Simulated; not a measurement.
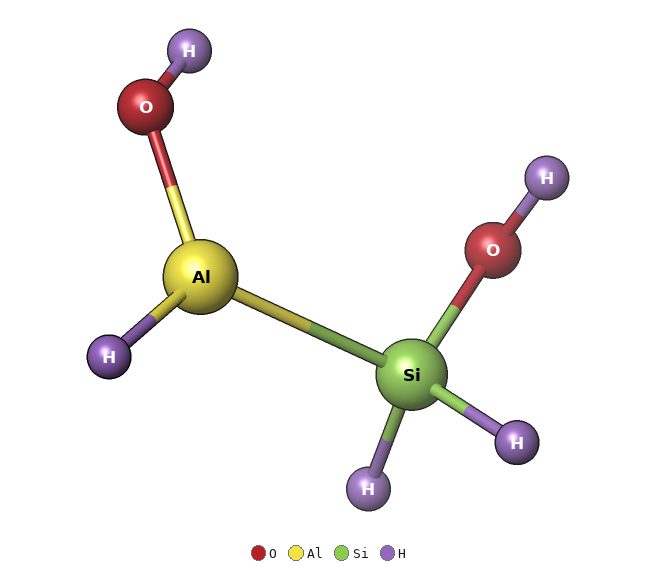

Rendered structure (ball-and-stick style).

The geometry was computed by an optimisation with PBE0-D4/def2-TZVP.

> Which formula does it have?

AlH5O2Si, 9 atoms: 1 aluminium, 5 hydrogen, 2 oxygen and 1 silicon.

> Give the symmetry (Schoenflies symbol).

C1.

> Name functional groups in it.

Among them: Si–H bond, Si–O bond.

The parts below concern this one geometry. Atoms keep their numbers from picture to picture.

### Geometry

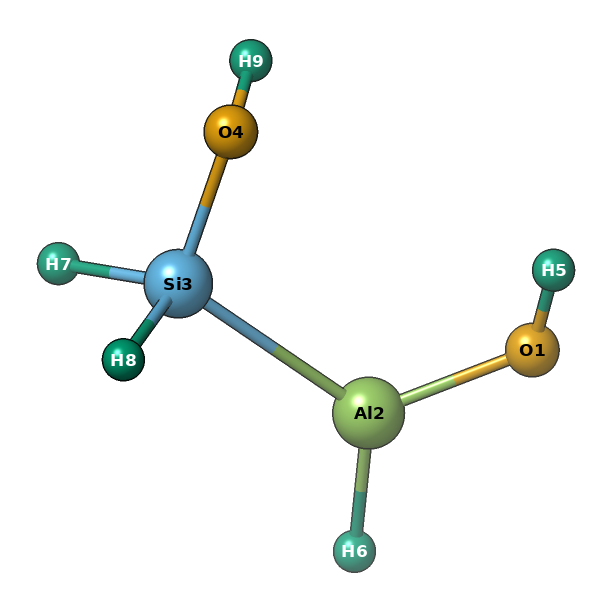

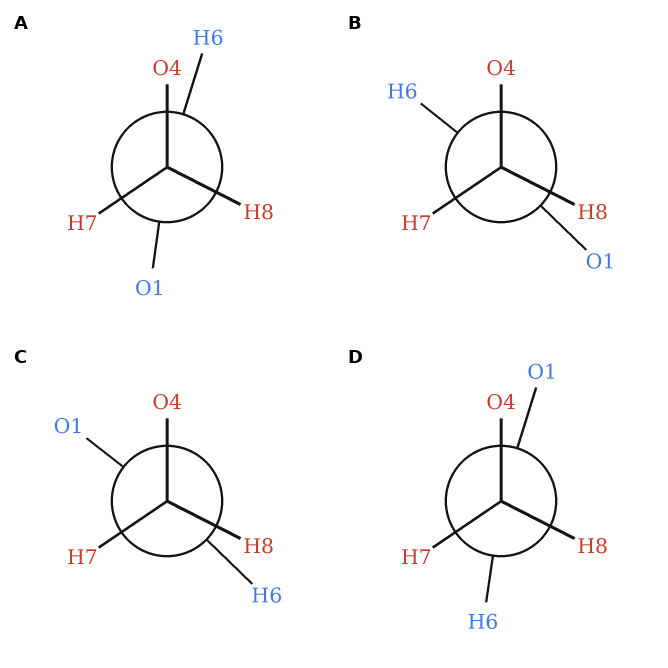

Depth is shown by fading: the farther an atom, the more it takes the colour of the background. Bonds that would overlap in a projection are set slightly apart.

> Which Newman projection shows the view along Si3–Al2, with Si3 in front?

D. The torsion angle O4–Si3–Al2–O1 is 8°, synperiplanar (eclipsed).

### Vibrations

Harmonic vibrations computed with RKS PBE0-D4/def2-TZVP at a stationary point of the same level.

> How many vibrational modes are there, and where do they lie?

21 modes: 55, 74, 140, 244, 308, 360, 434, 511, 593, 686, 713, 820, 841, 862, 900, 933, 1927, 2155, 2199, 3927, 3951 cm⁻¹.

### Levels of theory compared

Program: an electronic-structure code.

Tabulate dipole (D), HOMO energy (eV), HOMO–LUMO gap (eV) at these levels: B3LYP-D4/def2-TZVPP; PBE-D4/def2-TZVPP; r2SCAN-D4/def2-TZVPP; ωB97M-V/def2-TZVPP.

```
               level  dipole (D)  HOMO energy (eV)  HOMO–LUMO gap (eV)
 B3LYP-D4/def2-TZVPP        1.44             −6.94                5.28
   PBE-D4/def2-TZVPP        1.49             −5.93                3.73
r2SCAN-D4/def2-TZVPP        1.51             −6.19                4.21
  ωB97M-V/def2-TZVPP        1.44             −9.14                9.32
```

### Charges

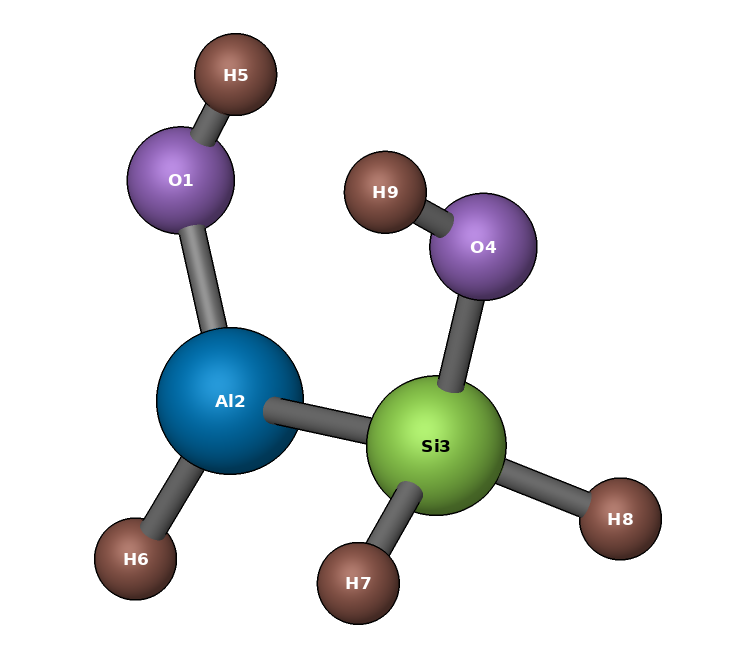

The questions are on Mulliken charges. Method: RKS PBE0-D4/def2-TZVP.

List the Mulliken charges.

```tsv
atom	value (e)
O1	−0.55
Al2	0.45
Si3	0.15
O4	−0.53
H5	0.32
H6	−0.09
H7	−0.04
H8	−0.02
H9	0.32
```

Mulliken values depend strongly on the basis set and can even reverse the polarity of a bond.

Wall times with 9 atoms in the input: PBE-D4/def2-TZVPP single point, 3.1 s; B3LYP-D4/def2-TZVPP single point, 5.5 s; r2SCAN-D4/def2-TZVPP single point, 6 s; wB97M-V/def2-TZVPP single point, 15 s; PBE0-D4/def2-TZVP relaxation, 48 s; PBE0-D4/def2-TZVP vibrational analysis, 2 min. They ran on 2 threads of Arm Neoverse V1. Launch command: `dft run in.yaml --threads 2 --pin off --events-out ev --progress --plain --max-ram 4352MiB`. The times give a sense of scale, and aren't a controlled comparison. The hosts were shared, and the program was a development build.
